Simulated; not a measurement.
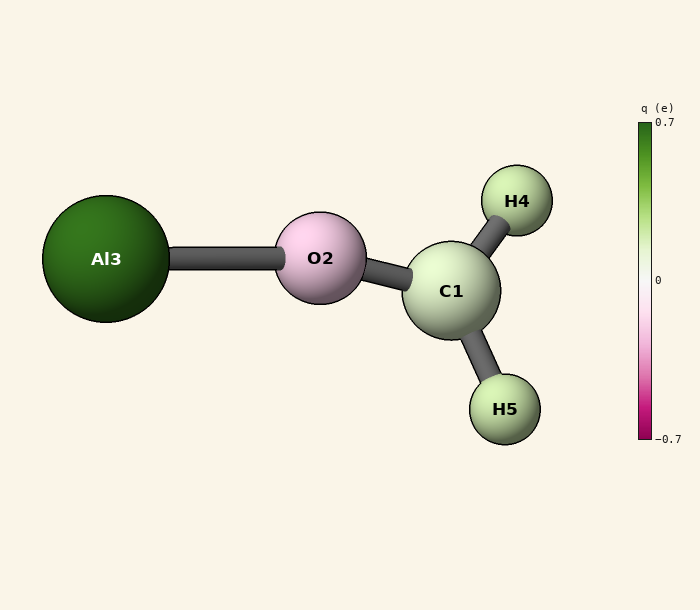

Atoms are coloured by their Mulliken charges. The species has charge +1 and is a spin singlet. The geometry was computed by an optimisation with PBE0-D4/def2-TZVP. No frequency run is at hand to confirm it as a minimum. Properties computed with RKS PBE0-D4/def2-TZVP.

List the Mulliken charges.

| atom | value (e) |
| --- | --- |
| C1 | 0.15 |
| O2 | −0.20 |
| Al3 | 0.65 |
| H4 | 0.20 |
| H5 | 0.20 |

Mulliken values depend strongly on the basis set and can even reverse the polarity of a bond.

Timing: the PBE0-D4/def2-TZVP run behind this (5 atoms in its input) took 26 s of wall time on 2 threads of Arm Neoverse V1. The host was shared with other jobs. The program was a development build.
